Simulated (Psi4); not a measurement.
# C3H6S2 (1,2-dithiolane): HF/def2-SVP

What is the vertical singlet–triplet gap of C3H6S2 (1,2-dithiolane) at HF/def2-SVP? 

Program for the calculation: Psi4 1.11.

2 further runs of the same task are left out: 2 set aside as unsound or not needed.

### Step 1. The molecule

The species is C3H6S2 (11 atoms), meant as a singlet with charge 0. As SMILES, `C1CSSC1`. Geometry: relaxed at PBE0-D4/def2-TZVP. This is one conformer, not always the lowest.

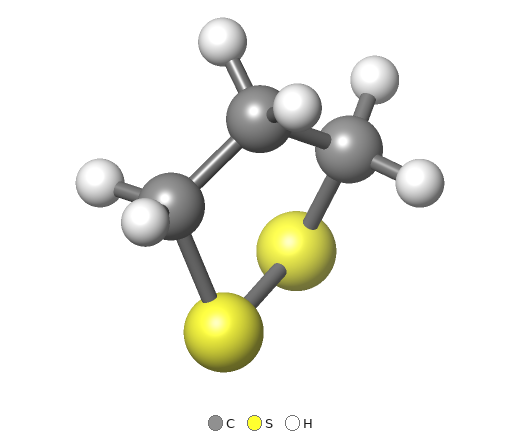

Viewed from a chosen angle; carbon grey, sulfur yellow, hydrogen white.

### Step 2. A single-point energy at HF/def2-SVP

Contents of calc.inp:

```
memory 1.6 GB

molecule m {
  0 1
  C     -0.396550     0.604500     0.214440
  C     -0.012890    -0.551730     1.152530
  S      1.365860    -1.467590     0.422440
  S      0.497060    -1.377810    -1.432750
  C      0.126470     0.379240    -1.213670
  H      0.010150     1.545120     0.591820
  H     -1.484250     0.701350     0.205070
  H     -0.849150    -1.238940     1.286410
  H      0.310830    -0.198400     2.133780
  H     -0.608550     0.656870    -1.972070
  H      1.041010     0.947370    -1.387980
  symmetry c1
  no_reorient
  no_com
}

set {
  basis def2-SVP
  puream true
  e_convergence 1e-09
  d_convergence 1e-08
  scf_type pk
}

result, w = energy("hf", return_wfn=True)
oeprop(w, "MAYER_INDICES", "DIPOLE", "WIBERG_LOWDIN_INDICES", title="HF")
```

Launch:

```bash
$ psi4 calc.inp calc.out -n 1
```

calc.out:

```text
[...]
  Running in c1 symmetry.
[...]
  Nuclear repulsion =  298.761683552584373
[...]
  Multiplicity = 1
[...]
  Nalpha       = 28
  Nbeta        = 28
[...]
    Number of basis functions: 108
[...]
   @RHF iter   1:  -911.72491398045588   -3.34117e-02   3.10256e-03 DIIS/ADIIS
[...]
   @RHF iter  11:  -911.80832888909140   -1.20508e-11   7.05528e-09 DIIS
[...]
    Orbital Energies [Eh]
    ---------------------
    Doubly Occupied:
       1A    -91.927530     2A    -91.927507     3A    -11.268653
       4A    -11.268650     5A    -11.249677     6A     -8.964283
       7A     -8.964117     8A     -6.651944     9A     -6.651662
      10A     -6.650224    11A     -6.650147    12A     -6.647493
      13A     -6.647474    14A     -1.136230    15A     -0.990347
      16A     -0.988116    17A     -0.792940    18A     -0.787112
      19A     -0.663351    20A     -0.637468    21A     -0.592626
      22A     -0.541008    23A     -0.515612    24A     -0.494906
      25A     -0.461879    26A     -0.441608    27A     -0.394356
      28A     -0.321419
[...]
  @RHF Final Energy:  -911.80832888909140
   => Energetics <=
    Nuclear Repulsion Energy =            298.7616835525843726
    One-Electron Energy =               -1850.6833446301000095
    Two-Electron Energy =                 640.1133321884242378
    Total Energy =                       -911.8083288890913991
[...]
 Multipole Moments:
 ------------------------------------------------------------------------------------
     Multipole            Electronic (a.u.)      Nuclear  (a.u.)        Total (a.u.)
 ------------------------------------------------------------------------------------
 L = 1.  Multiply by 2.5417464519 to convert [e a0] to [Debye]
 Dipole X            :        -50.7207557           50.1324310           -0.5883247
 Dipole Y            :         77.4723269          -76.5735356            0.8987913
 Dipole Z            :         27.5086405          -27.1896252            0.3190154
 Magnitude           :                                                    1.1205903
[...]
```

Run time: 5.1 s. Hardware: 1 thread of AMD EPYC 7R43 (Zen 3), shared host; peak memory 0.44 GiB.

### Step 3. The triplet: energy and forces at UHF/def2-SVP

Contents of c3h6s2.inp:

```
memory 1600 MB

molecule system {
  0 3
  C
  C 1 r2
  S 2 r3 1 a3
  S 3 r4 2 a4 1 d4
  C 1 r5 2 a5 3 d5
  H 1 r6 5 a6 4 d6
  H 1 r7 6 a7 5 d7
  H 2 r8 1 a8 7 d8
  H 2 r9 8 a9 1 d9
  H 5 r10 1 a10 7 d10
  H 5 r11 10 a11 1 d11

  r2 = 1.537555
  r3 = 1.809083
  a3 = 108.94417
  r4 = 2.050513
  a4 = 91.14878
  d4 = -42.50395
  r5 = 1.537462
  a5 = 111.81809
  d5 = 19.2557
  r6 = 1.092056
  a6 = 108.69295
  d6 = 141.18602
  r7 = 1.092044
  a7 = 107.30822
  d7 = -119.05548
  r8 = 1.090648
  a8 = 110.94023
  d8 = 21.82236
  r9 = 1.092011
  a9 = 108.71556
  d9 = 123.91592
  r10 = 1.092018
  a10 = 112.26411
  d10 = 17.41287
  r11 = 1.09066
  a11 = 108.72143
  d11 = -123.12676
  units angstrom
  symmetry c1
  no_reorient
  no_com
}

set {
  reference     uhf
  puream        true
  e_convergence 1e-09
  d_convergence 1e-08
  scf_type      pk
  maxiter       100
}

E, wfn = gradient("scf/def2-SVP", return_wfn=True)
oeprop(wfn, "DIPOLE", "QUADRUPOLE", "MULLIKEN_CHARGES", title="SCF")
```

Launch:

```bash
$ psi4 -i c3h6s2.inp -o c3h6s2.out -n 1
```

c3h6s2.out:

```text
[...]
  Running in c1 symmetry.
[...]
  Nuclear repulsion =  298.761709870544223
[...]
  Multiplicity = 3
[...]
  Nalpha       = 29
  Nbeta        = 27
[...]
    Number of basis functions: 108
[...]
   @UHF iter   1:  -911.57367327616521    1.17830e-01   3.15603e-03 ADIIS/DIIS
[...]
   @UHF iter  23:  -911.67223179260827   -4.72028e-10   6.52992e-09 DIIS
[...]
   @S^2 Observed:                2.035097591E+00
[...]
    Orbital Energies [Eh]
    ---------------------
    Alpha Occupied:
       1A    -91.920570     2A    -91.920350     3A    -11.268590
       4A    -11.268537     5A    -11.251250     6A     -8.960751
       7A     -8.960525     8A     -6.654199     9A     -6.653927
      10A     -6.649501    11A     -6.649252    12A     -6.642262
      13A     -6.642058    14A     -1.151667    15A     -1.005504
      16A     -1.004798    17A     -0.822974    18A     -0.797931
      19A     -0.668655    20A     -0.643848    21A     -0.606555
      22A     -0.552840    23A     -0.527451    24A     -0.520094
      25A     -0.472015    26A     -0.464062    27A     -0.423513
      28A     -0.368855    29A     -0.189928
    Alpha Virtual:
[...]
  @UHF Final Energy:  -911.67223179260827
   => Energetics <=
    Nuclear Repulsion Energy =            298.7617098705442231
    One-Electron Energy =               -1850.7668186267544570
    Two-Electron Energy =                 640.3328769636018478
    Total Energy =                       -911.6722317926082724
  UHF NO Occupations:
  HONO-2 :   27  A 1.9913463
  HONO-1 :   28  A 1.0000000
[...]
  -Total Gradient:
     Atom            X                  Y                   Z
    ------   -----------------  -----------------  -----------------
       1       -0.002360858546    -0.006761949927     0.004837426485
       2       -0.011707746152    -0.002279708612     0.008460822036
       3       -0.083874465727    -0.032530211051    -0.107881276568
       4        0.090513072446     0.051337124654     0.094361530952
       5        0.006324264118    -0.012888969615     0.002464852541
       6        0.001219943417    -0.001845029626    -0.001260729166
       7       -0.001434401786     0.001212482903     0.001710853772
       8       -0.002362816234     0.002842561891    -0.002293610911
       9        0.004028203131    -0.000774657986     0.001677614477
      10       -0.004273155432     0.000084690092    -0.001195972661
      11        0.003927960764     0.001603667264    -0.000881510947
[...]
 Multipole Moments:
 ------------------------------------------------------------------------------------
     Multipole            Electronic (a.u.)      Nuclear  (a.u.)        Total (a.u.)
 ------------------------------------------------------------------------------------
 L = 1.  Multiply by 2.5417464519 to convert [e a0] to [Debye]
 Dipole X            :         -1.9493098            2.2748973            0.3255874
 Dipole Y            :         -5.5573765            6.4826512            0.9252747
 Dipole Z            :          3.9861105           -4.6481599           -0.6620494
 Magnitude           :                                                    1.1834060
 L = 2.  Multiply by 1.3450342976 to convert [e a0^2] to [Debye ang]
 Quadrupole XX       :       -123.7547422           89.2019025          -34.5528397
 Quadrupole XY       :        -75.7129386           74.9355879           -0.7773506
[...]
  Mulliken Charges: (a.u.)
   Center  Symbol    Alpha    Beta     Spin     Total
       1     C     3.04583  3.01260  0.03323 -0.05843
       2     C     3.00402  3.09306 -0.08904 -0.09708
       3     S     8.57105  7.52659  1.04446 -0.09764
       4     S     8.57073  7.52782  1.04291 -0.09855
       5     C     3.00415  3.09298 -0.08883 -0.09713
       6     H     0.47336  0.47289  0.00047  0.05374
       7     H     0.47338  0.47289  0.00049  0.05373
       8     H     0.46681  0.44492  0.02189  0.08827
       9     H     0.46192  0.45563  0.00629  0.08245
      10     H     0.46192  0.45563  0.00629  0.08245
      11     H     0.46684  0.44498  0.02186  0.08819
[...]
```

Wall time 12 s (1 thread of AMD EPYC 7R43 (Zen 3), shared host); peak memory 0.44 GiB.

### Step 4. Summary of results

Level: HF/def2-SVP.

| quantity | value |
| --- | --- |
| singlet: total energy | -911.80833 Eh |
| singlet: dipole moment | 2.85 D |
| singlet: HOMO energy | -8.75 eV |
| singlet: LUMO energy | 3.90 eV |
| singlet: HOMO–LUMO gap | 12.65 eV |
| triplet: total energy | -911.67223 Eh |
| triplet: dipole moment | 3.01 D |
| triplet: HOMO energy (highest over α and β) | -5.17 eV |
| triplet: LUMO energy (lowest over α and β) | 0.15 eV |
| triplet: ⟨S²⟩ | 2.035 |
| triplet: largest force on an atom | 7.223 eV/Å |
| vertical energy of the triplet above the singlet | 3.703 eV |

What this shows: At this shape the triplet lies 3.70 eV (85 kcal/mol) above the singlet.
